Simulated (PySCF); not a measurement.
# CH3O (hydroxymethyl radical): UB3LYP/STO-3G

What is the energy change on altering one bond length of CH3O (hydroxymethyl radical) at UB3LYP/STO-3G? 

Program for the calculation: PySCF 2.14.0.

8 further runs of the same task are left out: 8 set aside as unsound or not needed.

**1. Starting point**

CH3O has 5 atoms, charge 0, and is taken as a doublet. SMILES: `[CH2]O`. The coordinates come from a PBE0-D4/def2-TZVP relaxation. This is one conformer, not always the lowest.

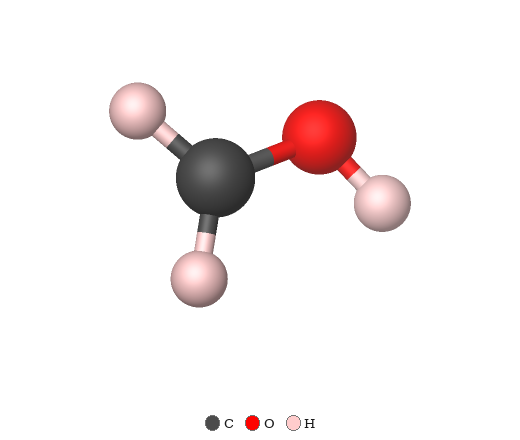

The structure, seen from a chosen angle (carbon dark grey, oxygen red, hydrogen pink).

**2. The energy at UB3LYP/STO-3G**

input.py reads:

```python
from pyscf import gto, dft

mol = gto.Mole()
mol.atom = '''
C     -0.327200    -0.313600     0.020200
O      0.269400     0.900700     0.120200
H     -1.375200    -0.266500    -0.236200
H      0.274300    -1.179600    -0.230000
H      1.208500     0.785300     0.284400
'''
mol.max_memory = 1860
mol.basis = 'sto-3g'
mol.spin = 1
mol.verbose = 3
mol.charge = 0
mol.build()

myscf = dft.UKS(mol)
myscf.xc = 'b3lyp'
myscf.grids.level = 5
myscf.conv_tol = 1e-10
myscf.kernel()
if not myscf.converged:
    myscf = myscf.newton().run(myscf.mo_coeff, myscf.mo_occ)

e_final = myscf.e_tot
print(f'total energy: {e_final:.8f} hartree')
```

Run with:

```bash
$ OMP_NUM_THREADS=1 python input.py
```

The program printed:

```text
WARN: HOMO -0.0750237521727089 >= LUMO -0.0750237521727087

converged SCF energy = -113.506549281738  <S^2> = 0.75192532  2S+1 = 2.0019244
total energy: -113.50654928 hartree
```

Wall time 3.6 s (1 thread of Arm Neoverse V1, shared host); peak memory 0.18 GiB.

**3. The distorted shape at the same level**

mol.xyz reads:

```xyz
5
CH3O
C     -0.625521    -0.920794    -0.029804
O      0.269400     0.900700     0.120200
H     -1.673521    -0.873694    -0.286204
H     -0.024021    -1.786794    -0.280004
H      1.208500     0.785300     0.284400
```

run.py reads:

```python
from pyscf import gto, dft

mol = gto.Mole()
mol.atom = 'mol.xyz'
mol.max_memory = 1860
mol.verbose = 3
mol.charge = 0
mol.spin = 1
mol.basis = 'sto-3g'
mol.build()

mf = dft.UKS(mol)
mf.xc = 'b3lyp'
mf.conv_tol = 1e-10
mf.grids.level = 5
mf.kernel()
if not mf.converged:
    mf = mf.newton().run(mf.mo_coeff, mf.mo_occ)

energy = mf.e_tot
print('E(%s) = %.9f' % ('B3LYP', energy))
```

Run with:

```bash
$ OMP_NUM_THREADS=1 python run.py
```

The program printed:

```text
converged SCF energy = -113.373283109419  <S^2> = 0.90457747  2S+1 = 2.1490253
E(B3LYP) = -113.373283109
```

It took 5.4 s on 1 thread of Arm Neoverse V1, shared host; peak memory 0.18 GiB.

**4. What came out**

At UB3LYP/STO-3G:

| quantity | value |
| --- | --- |
| first shape: total energy | -113.50655 Eh |
| first shape: dipole moment | 1.41 D |
| first shape: HOMO energy (highest over α and β) | -1.86 eV |
| first shape: LUMO energy (lowest over α and β) | 2.93 eV |
| first shape: ⟨S²⟩ | 0.752 |
| distorted shape: total energy | -113.37328 Eh |
| distorted shape: dipole moment | 1.29 D |
| distorted shape: HOMO energy (highest over α and β) | -3.53 eV |
| distorted shape: LUMO energy (lowest over α and β) | 1.27 eV |
| distorted shape: ⟨S²⟩ | 0.905 |
| energy change with the C1–O2 bond stretched from 1.357 to 2.035 Å | 3.626 eV |

**Reading.** With the C1–O2 bond stretched from 1.357 to 2.035 Å the energy rises by 3.63 eV (350 kJ/mol). The first shape isn't relaxed at this level, so the change isn't measured from a minimum. The minimal basis adds a large error of its own. Mulliken charges (first shape) run from -0.24 on O2 to +0.23 on H5; they depend strongly on the basis. ⟨S²⟩ (distorted shape) is 0.90 where a pure doublet has 0.75: the reference is spin-contaminated. Mulliken charges (distorted shape) run from -0.21 on O2 to +0.18 on H5; they depend strongly on the basis.
